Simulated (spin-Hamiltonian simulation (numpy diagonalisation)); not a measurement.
# Powder EPR of Tl²⁺ at 9.8 GHz

A spin Hamiltonian for Tl²⁺ (an ion with a single 6s electron), solved numerically at 9.8 GHz and averaged over a powder, gives this EPR spectrum. It is a simulation with set parameters, not a fit to a sample.

Parameters: spin S = 1/2; g = 2.0070, 2.0081 and 2.0098 along x, y and z; A(²⁰⁵Tl) = 129100, 130000 and 129100 MHz along x, y and z; line width 21 mT from peak to peak.

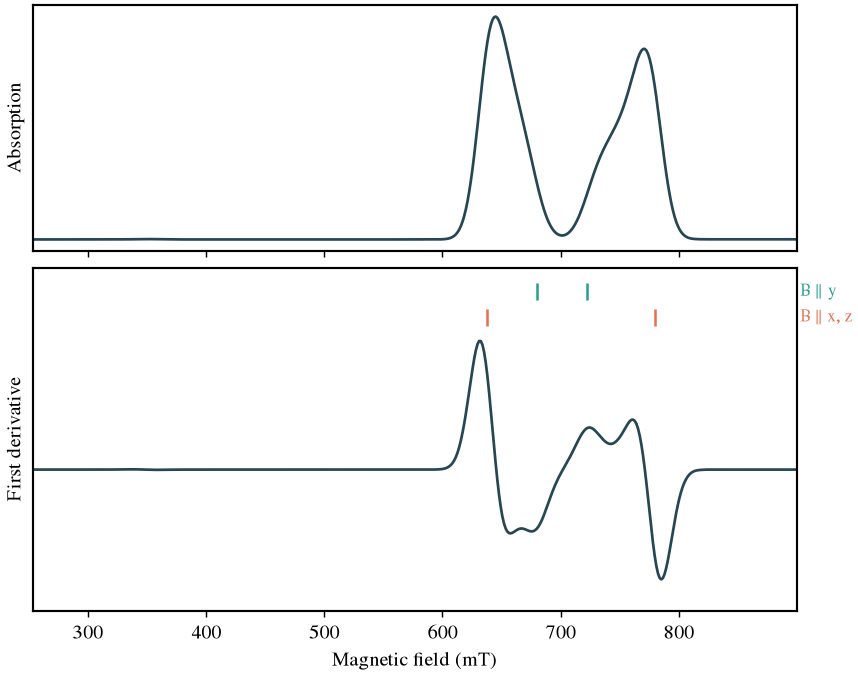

The marks above the curve show where single crystallites absorb with the field along the named axis, the nucleus included. The hyperfine coupling to ²⁰⁵Tl, 129 GHz, is larger than the microwave quantum of 9.8 GHz, so its lines don't lie evenly about the field of 348.6 mT that g alone would give. Within the plot the strongest are computed at 637.2 and 778.8 mT for a field along z. The anisotropy of g shifts the field by 0.49 mT at most, less than the line width of 21 mT, so it isn't resolved. Natural thallium also holds ²⁰³Tl, with the same spin and nearly the same coupling.
